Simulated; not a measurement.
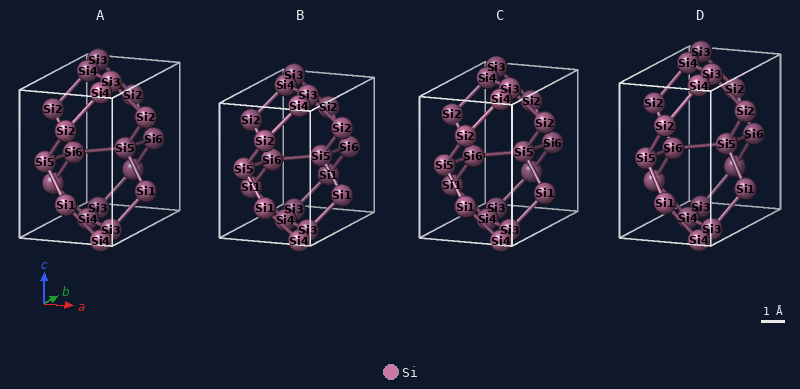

4 geometries from one relaxation of solid Si (a generated structure, set up in Cccm) (coarse preliminary run), in shuffled order. A ball-and-stick model of the conventional cell (2 times the calculation's cell), seen slightly off an axis. Lengths and directions refer to the drawn axes.

Computed with DFT PBE, scalar-relativistic, plane waves, PAW. Settings: plane-wave cutoff 420 eV; k-point mesh 4 × 4 × 4; occupations gaussian; smearing width 0.1 eV; no spin polarisation; cell and atoms relaxed; force threshold 0.04 eV/Å; at most 70 steps.

Put them in the order of the run, from the start to the converged end.

B, C, A, D. They are steps 0, 1, 2, 7, at +372 meV per atom, +131 meV per atom, +36.5 meV per atom relative to the last. The largest moves relative to the cell, 0.061 Å, are those of Si3, Si4, Si5 and Si6. Si6 goes along −a. The drawn cell changes as follows: a 4.385 → 4.399 Å (+0.3 %), b 7.542 → 8.272 Å (+9.7 %), c 6.169 → 7.086 Å (+14.8 %); the volume changes by +26.4 %. Some distances before and after: Si1–Si2 3.085 → 3.543 Å, Si3–Si4 2.355 → 2.558 Å, Si3–Si4 (another image) 2.223 → 2.403 Å, Si1–Si3 2.185 → 2.350 Å. Among the angles between lasting bonds that change: Si3–Si2–Si5 105.2° → 114.6°, Si3–Si2–Si4 90.2° → 82.2°, Si1–Si3–Si2 89.8° → 97.8°. The space group stays Cccm (No. 66). Over 5 accepted moves (7 points after the start) the energy falls by 372 meV per atom. Largest force component: 1.5 eV/Å at the start, 0.0087 eV/Å at the end. Pressure: 27.78 GPa at the start and 0.13 GPa at the end. The line search rejected the trial step at point 4 of the run. At 1 point the geometry stayed and the basis and grid were re-selected for the new cell (energy shift of 3.7 meV per atom at most each time). The run took 25 s on 1 thread of Arm Neoverse V1 (shared host), peak memory 0.35 GiB.
